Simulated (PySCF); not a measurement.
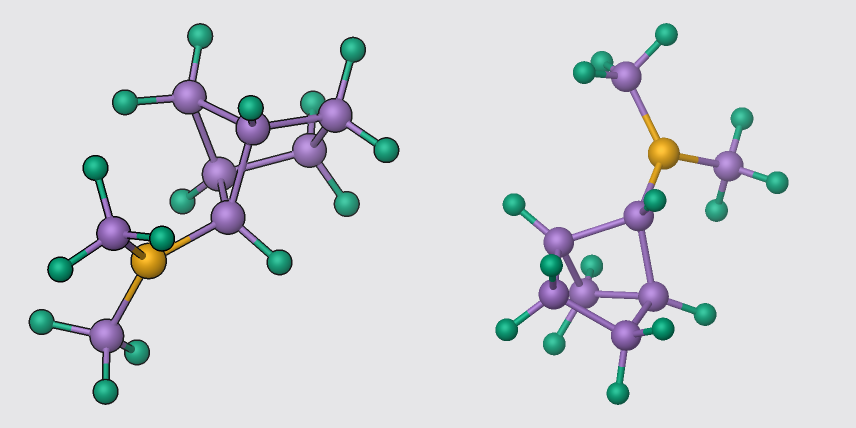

Two views of one molecule. Colours: carbon purple, boron orange, hydrogen teal.

Computed geometry: GFN2-xTB optimisation. No frequency run is at hand to confirm it as a minimum.

Description:

Formula C₈H₁₅B. As SMILES it reads `CB(C)[C@H]1[C@@H]2CC[C@H]1C2`. Independent rings (smallest set): 1 of 4 members, 1 of 5 members. This geometry has C1 symmetry. Coordination, clear cases only: 4 C tetrahedral; 1 B trigonal planar.

More results for the same structure follow; atom numbers are the same in all pictures, views and colours differ.

### Geometry

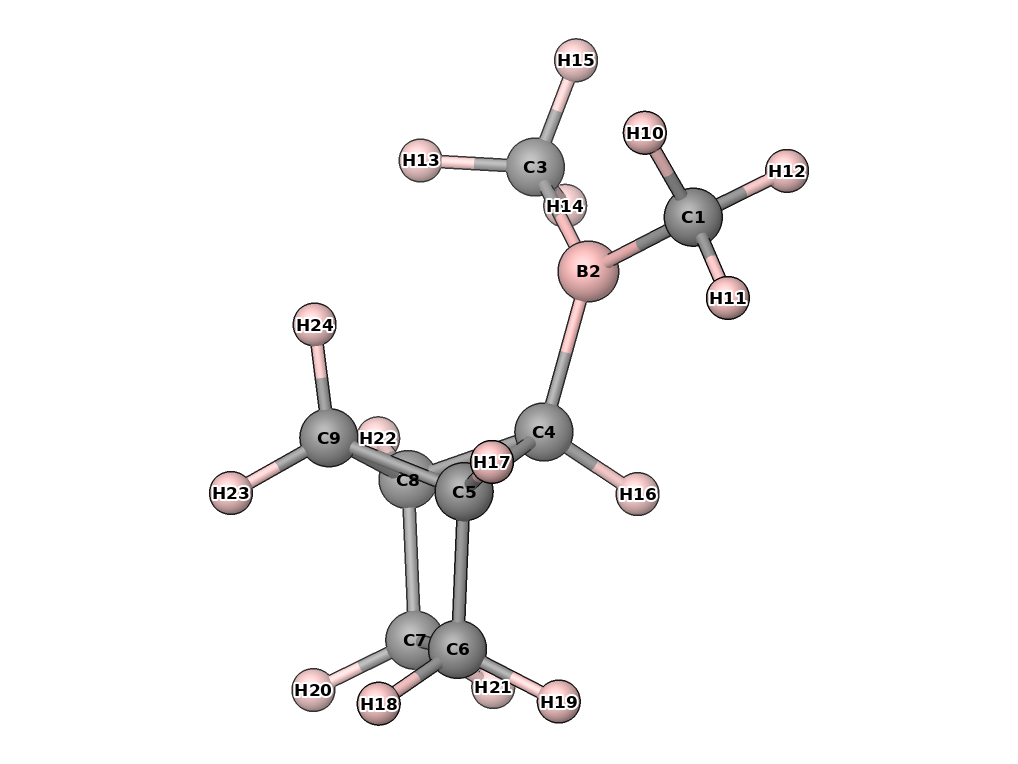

C7 lies behind C6. The molecule seen a little off the C6–C7 bond, C6 in front. Distant atoms are faded towards the background colour. No frequency run is at hand to confirm it as a minimum.

What is the torsion angle C5–C6–C7–C8? The sign is positive where the front bond must turn clockwise to cover the back bond.

Answer. 0°, synperiplanar (eclipsed). The bonds about C6–C7 are eclipsed.

### NMR shielding

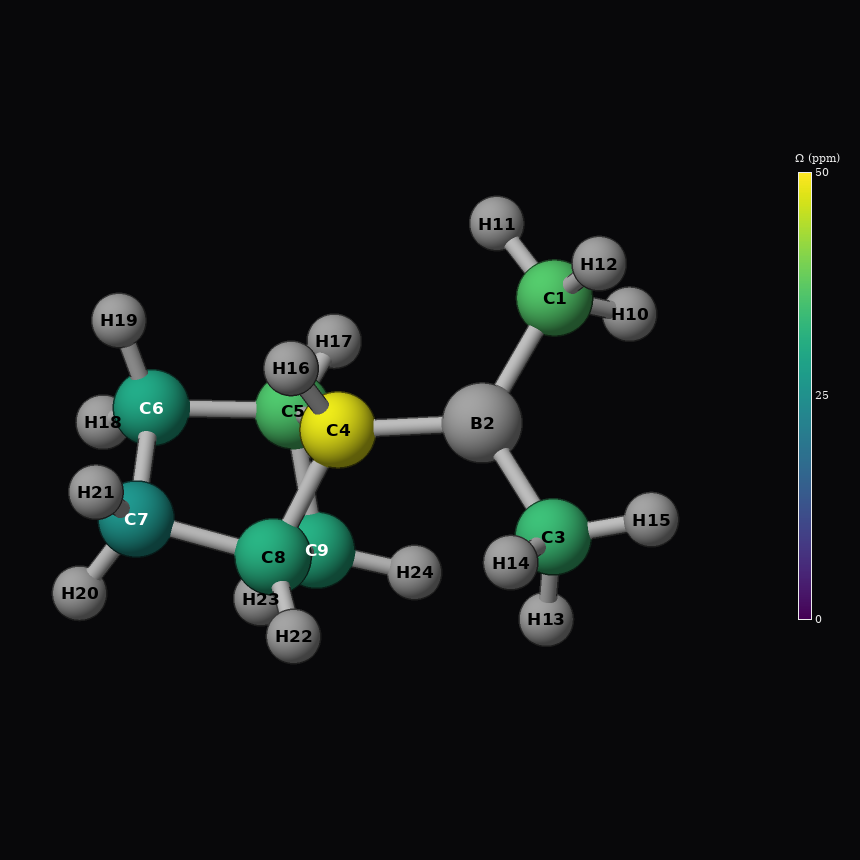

The C atoms are coloured by the span of their shielding tensor. No frequency run is at hand to confirm it as a minimum. Level of theory: GIAO PBE0/pcSseg-1 NMR shielding, non-relativistic, gas phase (PySCF 2.14.0). Principal shieldings σ11 ≤ σ22 ≤ σ33, span Ω = σ33 − σ11, skew κ = 3(σiso − σ22)/Ω.

Which C atom has the most anisotropic shielding?

Answer. C4, with a span of 48 ppm.

Give the shielding tensors of the C atoms.

```json
{"atom": "C1", "σ11": "150.1", "σ22": "177.6", "σ33": "186.5", "σiso": "171.4", "Ω": "36.4", "κ": "−0.51"}
{"atom": "C3", "σ11": "150.8", "σ22": "180.9", "σ33": "185.0", "σiso": "172.2", "Ω": "34.1", "κ": "−0.76"}
{"atom": "C4", "σ11": "106.2", "σ22": "131.4", "σ33": "154.4", "σiso": "130.7", "Ω": "48.1", "κ": "−0.05"}
{"atom": "C5", "σ11": "122.1", "σ22": "143.2", "σ33": "158.1", "σiso": "141.1", "Ω": "36.0", "κ": "−0.17"}
{"atom": "C6", "σ11": "142.2", "σ22": "147.9", "σ33": "172.0", "σiso": "154.1", "Ω": "29.8", "κ": "0.62"}
{"atom": "C7", "σ11": "146.1", "σ22": "150.2", "σ33": "172.0", "σiso": "156.1", "Ω": "25.9", "κ": "0.69"}
{"atom": "C8", "σ11": "126.3", "σ22": "142.0", "σ33": "157.7", "σiso": "142.0", "Ω": "31.4", "κ": "0.00"}
{"atom": "C9", "σ11": "134.0", "σ22": "136.4", "σ33": "165.0", "σiso": "145.1", "Ω": "31.0", "κ": "0.85"}
```

Shieldings and span in ppm.

### Electronic properties

No frequency run is at hand to confirm it as a minimum. Level of theory: PBE0/pcSseg-1, gas phase (PySCF 2.14.0).

Give the HOMO energy (Kohn–Sham orbital) at this level.

Answer. −7.96 eV.

Estimate the LUMO energy (Kohn–Sham orbital).

Answer. −0.39 eV.

Estimate the dipole moment.

Answer. 0.10 D.

### Bond orders

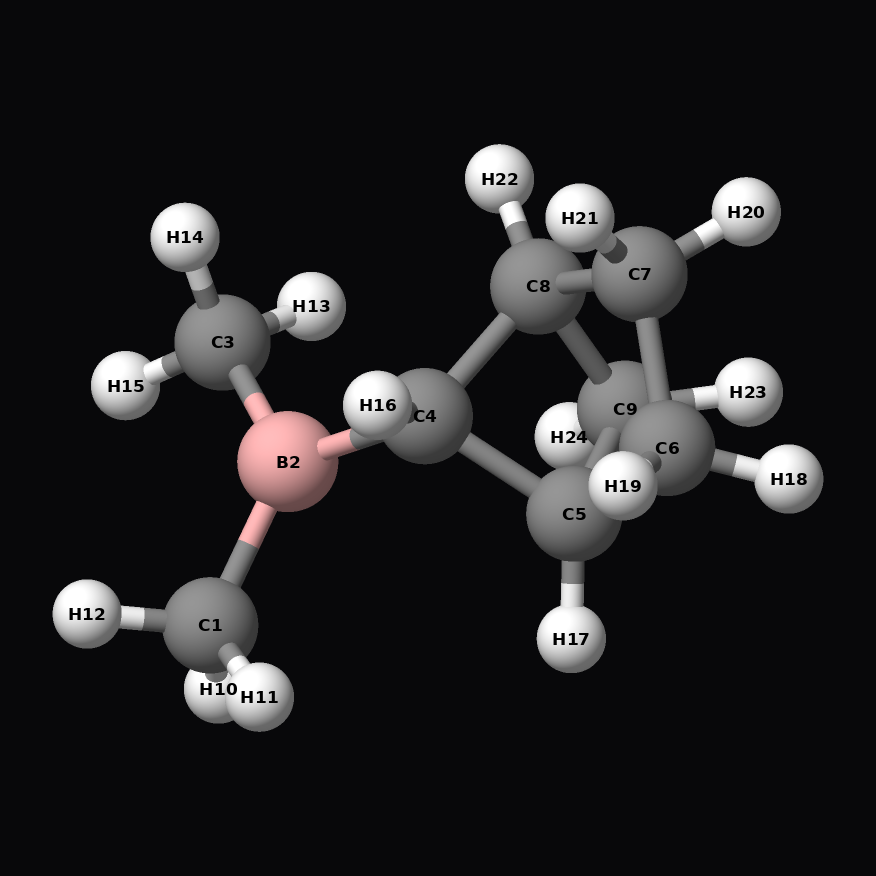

Every bond is drawn as one stick. No frequency run is at hand to confirm it as a minimum. Level of theory: PBE0/pcSseg-1 (PySCF 2.14.0).

List the Mayer bond orders of C1–B2, B2–C3, B2–C4, C4–C5, C4–C8, C5–C6, C5–C9, C6–C7, C7–C8, C8–C9 (bonds between heavy atoms, one of each equivalent set).

```json
{"bond": "C1–B2", "Mayer order": "1.06", "length (Å)": "1.578"}
{"bond": "B2–C3", "Mayer order": "1.06", "length (Å)": "1.578"}
{"bond": "B2–C4", "Mayer order": "0.95", "length (Å)": "1.579"}
{"bond": "C4–C5", "Mayer order": "0.91", "length (Å)": "1.550"}
{"bond": "C4–C8", "Mayer order": "0.91", "length (Å)": "1.544"}
{"bond": "C5–C6", "Mayer order": "1.02", "length (Å)": "1.529"}
{"bond": "C5–C9", "Mayer order": "0.94", "length (Å)": "1.534"}
{"bond": "C6–C7", "Mayer order": "0.99", "length (Å)": "1.546"}
{"bond": "C7–C8", "Mayer order": "1.03", "length (Å)": "1.530"}
{"bond": "C8–C9", "Mayer order": "0.94", "length (Å)": "1.535"}
```

The geometry is semi-empirical. Around B such bond lengths and angles can be off by a tenth of an ångström or more and by several degrees, and values that hang on the shape move with them.

Cost: the PBE0/pcSseg-1 NMR shielding run behind this (24 atoms in its input) took 44 s (wall time) on one thread (processor not recorded).
